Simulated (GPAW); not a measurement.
O2 (charge −1): property calculation

The run: property calculation of O2 (superoxide), charge −1, multiplicity 2. Method and program: PBE/real-space grid, UKS, scalar-relativistic datasets (GPAW 26.7.0).

The geometry comes from this level: GFN2-xTB.

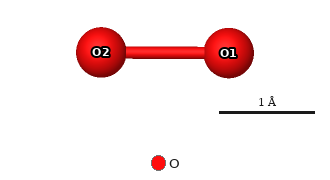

The structure as given in the input (ball-and-stick view, seen at a tilt; atoms are numbered from 1 in the order of the input). Bond lengths as drawn: O–O 1.34 Å.

The input (sp.py):
```python
from ase.io import read
from gpaw import GPAW

# Geometry
atoms = read('o2.xyz')
atoms.center(vacuum=5.5)
atoms.set_initial_magnetic_moments([0.5, 0.5])

# Calculator
dft = GPAW(mode='fd',
           symmetry='off',
           h=0.18,
           charge=-1,
           maxiter=150,
           xc='PBE',
           occupations={'name': 'fermi-dirac', 'width': 0.0, 'fixmagmom': True},
           txt='-')
atoms.calc = dft

energy = atoms.get_potential_energy()
print(f'Energy: {energy:.5f} eV')
forces = atoms.get_forces()
print('Forces (eV/Ang)')
for symbol, f in zip(atoms.symbols, forces):
    print(f'{symbol:2} {f[0]:9.4f} {f[1]:9.4f} {f[2]:9.4f}')
print('Moments:', atoms.get_magnetic_moments().round(3))
```

File o2.xyz:
```
2

O      0.000000     0.000000     0.000000
O      0.000000     0.000000     1.341480
```

Run on 1 thread of Intel Xeon (Granite Rapids), 12 GiB of memory available, shared host.

Launched with:
```bash
python sp.py
```

Output:
```
__  _  _
 | _ |_)|_||  |
 |__||  | ||/\| - 26.7.0

units:  Angstrom and eV
cores:  1
OpenMP: False

Versions:
  Python: 3.12.14
  ASE:    3.29.0
  Numpy:  2.5.5
  Scipy:  1.18.1
  Libxc:  7.0.0

        _gpaw.cpython-312-x86_64-linux-gnu.so

Input parameters:
  mode=FD(),
  charge=-1,
  h=0.18,
  maxiter=150,
  occupations=Occupations(name='fermi-dirac', width=0.0, fixmagmom=True),
  symmetry=Symmetry(point_group=False, time_reversal=False),
  xc=XC(name='PBE')

Diagonalizing LCAO Hamiltonian
Converting LCAO to fd mode
        .--------------------------.
       /|                          |
      / |                          |
     /  |                          |
    /   |                          |
   /    |                          |
  /     |                          |
 *      |                          |
 |      |                          |
 |      |                          |
 |      |         O                |
 |      |                          |
 |      |         O                |
 |      |                          |
 |      |                          |
 |      .--------------------------.
 |     /                          /
 |    /                          /
 |   /                          /
 |  /                          /
 | /                          /
 |/                          /
 *--------------------------*

Atoms  # Å, Bohr magnetons
|   | symbol |        x |        y |        z |    initial magnetic moments |
|---|--------|----------|----------|----------|-----------------------------|
| 0 |      O | 5.500000 | 5.500000 | 5.500000 | ( 0.0000,  0.0000,  0.5000) |
| 1 |      O | 5.500000 | 5.500000 | 6.841480 | ( 0.0000,  0.0000,  0.5000) |

Unit cell  # Å
| periodic |         x |         y |         z |   lengths |    angles |
|----------|-----------|-----------|-----------|-----------|-----------|
|       no | 11.000000 |  0.000000 |  0.000000 | 11.000000 | 90.000000 |
|       no |  0.000000 | 11.000000 |  0.000000 | 11.000000 | 90.000000 |
|       no |  0.000000 |  0.000000 | 12.341480 | 12.341480 | 90.000000 |

Number of symmetries: 1
Symmetry operations  # r_c * U_cc + t_c -> r_c
|   | kind |            matrix            |
|---|------|------------------------------|
| 0 |  E   |  1, 0, 0,  0, 1, 0,  0, 0, 1 |

BZ-sampling:
  Number of BZ points: 1
  Number of IBZ points: 1

  Monkhorst-Pack size: [1, 1, 1]
  Monkhorst-Pack shift: [0, 0, 0]

K-points  # in reciprocal-cell coordinates
|   |                                coordinates |     weight |
|---|--------------------------------------------|------------|
| 0 | (  0.00000000,   0.00000000,   0.00000000) | 1.00000000 |

Uniform wave function grid shape: (np.int64(59), np.int64(59), np.int64(67))
Spin-components: 2 (collinear spins)
Bands:           8
Projectors:      10
Spin-degeneracy: 1
Datatype:        float64

  Storage: CPU
  Wave functions: 29_853_056 bytes (29_853_056 per core)

Parallelization:
  kpt:    1
  domain: 1
  band:   1

Density:
  Valence electrons: 12.0
  Components: 2
  Grid points: [60 60 68]
  Charge: -1.0  # |e|

Potential:
  Grid points: [60 60 68]

species:
  O:
    name:    Oxygen
    Z:       8.0
    valence: 6
    core:    2
    charge:  0.0  # [|e|]
    file:    O.PBE.gz
    compensation charges:
      type: gauss
      rc: 0.21  # [Å]
      lmax: 2
    cutoffs:
      filter: 1.17  # [Å]
      core: 0.83  # [Å]
    projectors
    | kind |    occ | energy [eV] | rcut [Å] |
    |------|--------|-------------|----------|
    |   2s |  2.000 |     -23.961 |    0.688 |
    |   2p |  4.000 |      -9.029 |    0.598 |
    |    s |        |       3.251 |    0.688 |
    |    p |        |      18.182 |    0.598 |
    |    d |        |       0.000 |    0.619 |

    Using partial waves for O as LCAO basis

Reference energy: -4081.704602  # eV

eigensolver:
  PPCG
  Converge bands: occupied
  niter=2

density mixing:
  MSR1-Mixer
  Pratt-step length: 0.05
  Maximum mixing coefficient: 0.75
  Old densities: 10
  SVD Regularization: 0.005
  Good broyden scale: 1.0
  Trust region scale: 1.0
  Backstep threshold: 4.0
  History deletion threshold: 6.0
  Fourier metric: weight=20.0, sigma=0.015

occupation numbers:
  Fixed magnetic moment: 1.000
  # Zero width

FastPoissonSolver using
    Stencil: 6*3+1=19 point O(h^6) finite-difference Laplacian
    FFT axes: []
    FST axes: [np.int64(0), np.int64(1), np.int64(2)]

xc functional:
  name: PBE with 2 nearest neighbor stencil
interpolation: tri-quintic # 5. degree polynomial

Initialization done in: 2.755 s

convergence criteria:
- Maximum [total energy] change in last 3 cyles: 0.0005 eV / valence electron
- Maximum integral of absolute [dens]ity change: 0.0001 electrons / valence electron
- Maximum integral of absolute [eigenst]ate change: 4e-08 eV^2 / valence electron
maximum number of iterations: 150

SCF iterations
|iter     |     time |      energy | eigst |  dens |  magmom |
|---------|----------|-------------|-------|-------|---------|
|iter:   1| 00:00:04 |  -14.599992 | +1.36 |       |  +0.9999|
|iter:   2| 00:00:05 |  -14.227621 | +0.81 | -0.50 |  +0.9999|
|iter:   3| 00:00:07 |-2210083.743102 | +6.56 | -0.34 |  +1.0072|
|iter:   4| 00:00:08 |  739.346972 | +3.50 | +2.33 |  +1.0000|
|iter:   5| 00:00:10 |   -4.962269 | +2.74 | +0.32 |  +0.9999|
|iter:   6| 00:00:11 |  -12.989779 | +2.03 | -0.34 |  +1.0000|
|iter:   7| 00:00:13 |  -10.868334 | +1.28 | -0.52 |  +1.0000|
|iter:   8| 00:00:14 |  -11.467848 | +0.76 | -0.95 |  +1.0000|
|iter:   9| 00:00:16 |  -11.075406 | +0.80 | -0.45 |  +1.0000|
|iter:  10| 00:00:17 |  -11.110523 | -0.39 | -1.01 |  +1.0000|
|iter:  11| 00:00:19 |  -11.049139 | -0.80 | -1.09 |  +1.0000|
|iter:  12| 00:00:21 |  -11.053017 | -1.58 | -1.35 |  +1.0000|
|iter:  13| 00:00:22 |  -11.054660c| -1.30 | -1.44 |  +1.0000|
|iter:  14| 00:00:24 |  -11.060722 | -0.98 | -1.68 |  +1.0000|
|iter:  15| 00:00:26 |  -11.066948 | -1.57 | -2.18 |  +1.0000|
|iter:  16| 00:00:27 |  -11.068058 | -1.87 | -2.53 |  +1.0000|
|iter:  17| 00:00:29 |  -11.068764c| -2.18 | -2.72 |  +1.0000|
|iter:  18| 00:00:30 |  -11.069093c| -2.34 | -2.94 |  +1.0000|
|iter:  19| 00:00:32 |  -11.069350c| -2.64 | -2.78 |  +1.0000|
|iter:  20| 00:00:34 |  -11.069628c| -2.68 | -2.85 |  +1.0000|
|iter:  21| 00:00:35 |  -11.069561c| -2.98 | -2.60 |  +1.0000|
|iter:  22| 00:00:37 |  -11.069573c| -3.22 | -2.71 |  +1.0000|
|iter:  23| 00:00:39 |  -11.069645c| -3.51 | -2.70 |  +1.0000|
|iter:  24| 00:00:40 |  -11.069417c| -3.39 | -2.63 |  +1.0000|
|iter:  25| 00:00:42 |  -11.069562c| -3.25 | -2.77 |  +1.0000|
|iter:  26| 00:00:44 |  -11.069592c| -3.87 | -2.65 |  +1.0000|
|iter:  27| 00:00:45 |  -11.069379c| -3.41 | -2.66 |  +1.0000|
|iter:  28| 00:00:47 |  -11.069282c| -3.76 | -2.86 |  +1.0000|
|iter:  29| 00:00:48 |  -11.069262c| -4.08 | -3.22 |  +1.0000|
|iter:  30| 00:00:50 |  -11.069278c| -4.43 | -3.60 |  +1.0000|
|iter:  31| 00:00:52 |  -11.069270c| -4.68 | -3.76 |  +1.0000|
|iter:  32| 00:00:53 |  -11.069275c| -4.87 | -4.02c|  +1.0000|
|iter:  33| 00:00:55 |  -11.069267c| -4.83 | -3.97 |  +1.0000|
|iter:  34| 00:00:56 |  -11.069270c| -5.05 | -3.85 |  +1.0000|
|iter:  35| 00:00:58 |  -11.069263c| -4.44 | -3.95 |  +1.0000|
|iter:  36| 00:00:59 |  -11.069273c| -4.41 | -3.71 |  +1.0000|
|iter:  37| 00:01:01 |  -11.069268c| -4.61 | -3.79 |  +1.0000|
|iter:  38| 00:01:03 |  -11.069272c| -5.21 | -3.92 |  +1.0000|
|iter:  39| 00:01:04 |  -11.069270c| -5.24 | -3.92 |  +1.0000|
|iter:  40| 00:01:06 |  -11.069271c| -5.06 | -4.23c|  +1.0000|
|iter:  41| 00:01:08 |  -11.069270c| -4.82 | -4.36c|  +1.0000|
|iter:  42| 00:01:09 |  -11.069270c| -4.68 | -4.32c|  +1.0000|
|iter:  43| 00:01:11 |  -11.069270c| -5.44 | -4.31c|  +1.0000|
|iter:  44| 00:01:12 |  -11.069271c| -5.33 | -4.24c|  +1.0000|
|iter:  45| 00:01:14 |  -11.069271c| -5.16 | -4.31c|  +1.0000|
|iter:  46| 00:01:16 |  -11.069272c| -4.73 | -4.32c|  +1.0000|
|iter:  47| 00:01:17 |  -11.069272c| -3.97 | -4.36c|  +1.0000|
|iter:  48| 00:01:19 |  -11.069273c| -4.46 | -4.19c|  +1.0000|
|iter:  49| 00:01:21 |  -11.069273c| -4.69 | -4.21c|  +1.0000|
|iter:  50| 00:01:22 |  -11.069273c| -4.72 | -4.24c|  +1.0000|
|iter:  51| 00:01:24 |  -11.069273c| -5.19 | -4.17c|  +1.0000|
|iter:  52| 00:01:25 |  -11.069274c| -4.96 | -4.09c|  +1.0000|
|iter:  53| 00:01:27 |  -11.069273c| -4.32 | -4.24c|  +1.0000|
|iter:  54| 00:01:28 |  -11.069274c| -4.45 | -4.11c|  +1.0000|
|iter:  55| 00:01:30 |  -11.069274c| -3.65 | -4.23c|  +1.0000|
|iter:  56| 00:01:31 |  -11.069274c| -4.08 | -4.03c|  +1.0000|
|iter:  57| 00:01:33 |  -11.069275c| -3.95 | -4.15c|  +1.0000|
|iter:  58| 00:01:35 |  -11.069274c| -3.64 | -4.07c|  +1.0000|
|iter:  59| 00:01:36 |  -11.069276c| -4.41 | -4.09c|  +1.0000|
|iter:  60| 00:01:38 |  -11.069277c| -4.84 | -4.42c|  +1.0000|
|iter:  61| 00:01:39 |  -11.069277c| -5.15 | -4.51c|  +1.0000|
|iter:  62| 00:01:41 |  -11.069277c| -6.15 | -4.72c|  +1.0000|
|iter:  63| 00:01:43 |  -11.069277c| -6.15 | -4.86c|  +1.0000|
|iter:  64| 00:01:44 |  -11.069277c| -6.13 | -5.26c|  +1.0000|
|iter:  65| 00:01:46 |  -11.069277c| -7.20 | -5.15c|  +1.0000|
|iter:  66| 00:01:47 |  -11.069277c| -7.20 | -5.44c|  +1.0000|
|iter:  67| 00:01:49 |  -11.069277c| -7.35 | -5.41c|  +1.0000|
|iter:  68| 00:01:50 |  -11.069277c| -7.26 | -5.61c|  +1.0000|
|iter:  69| 00:01:52 |  -11.069277c| -7.52c| -5.51c|  +1.0000|

Converged in 69 steps
SCF loop duration: 108.785 s (1.577 s/step)
Energy contributions relative to reference atoms: (reference = -4081.704602)

Energy contributions:
  Kinetic:          14.947337
  Coulomb:         -11.562782
  Zero:              0.995057
  External:          0.000000
  Xc:              -15.448889
  Entropy:           0.000000
  Spinorbit:         0.000000
  ----------------------------
  Free energy:     -11.069277
  Extrapolated:    -11.069277

dipole moment: (-5.500000, -5.500000, -6.170740)  # |e|*Ang

Total magnetic moment: (0.000000, 0.000000, 1.000000)

Local magnetic moments
|        x |        y |        z |
|----------|----------|----------|
| 0.000000 | 0.000000 | 0.302951 |  # O    0
| 0.000000 | 0.000000 | 0.302951 |  # O    1

Fermi levels: 4.008, 3.435
Eigenvalues  # (at kpt = [0.000, 0.000, 0.000])
| band index |      eig [eV] | occ [0-1] |      eig [eV] | occ [0-1] |
|------------|---------------|-----------|---------------|-----------|
|          0 |       -20.224 |     1.000 |       -19.582 |     1.000 |
|          1 |       -11.343 |     1.000 |       -10.460 |     1.000 |
|          2 |        -3.446 |     1.000 |        -3.038 |     1.000 |
|          3 |        -2.975 |     1.000 |        -1.723 |     1.000 |
|          4 |        -2.018 |     1.000 |        -1.534 |     1.000 |
|          5 |         1.898 |     1.000 |         3.268 |     1.000 |
|          6 |         2.920 |     1.000 |         3.602 |     0.000 |
|          7 |         4.013 |     0.000 |         4.004 |     0.000 |

Could not find a gap
vacuum-level: 0.000  # V
Energy: -11.06928 eV

Forces  # eV/Ang
|       x |        y |        z |
|---------|----------|----------|
| 0.00000 | -0.00000 | -0.16904 |  # O    0
| 0.00000 |  0.00000 |  0.16903 |  # O    1

Force computation time: 0.029  # s
Forces (eV/Ang)
O     0.0000   -0.0000   -0.1690
O     0.0000    0.0000    0.1690
Moments: [0.303 0.303]
```

Results in brief:

```csv
quantity,value
outcome,converged
energy relative to the program's reference atoms,−11.0693 eV
largest force,0.169 eV/Å
wall time,1.9 min
peak memory,0.86 GiB
```

Further notes kept with the run: highest occupied level above vacuum.
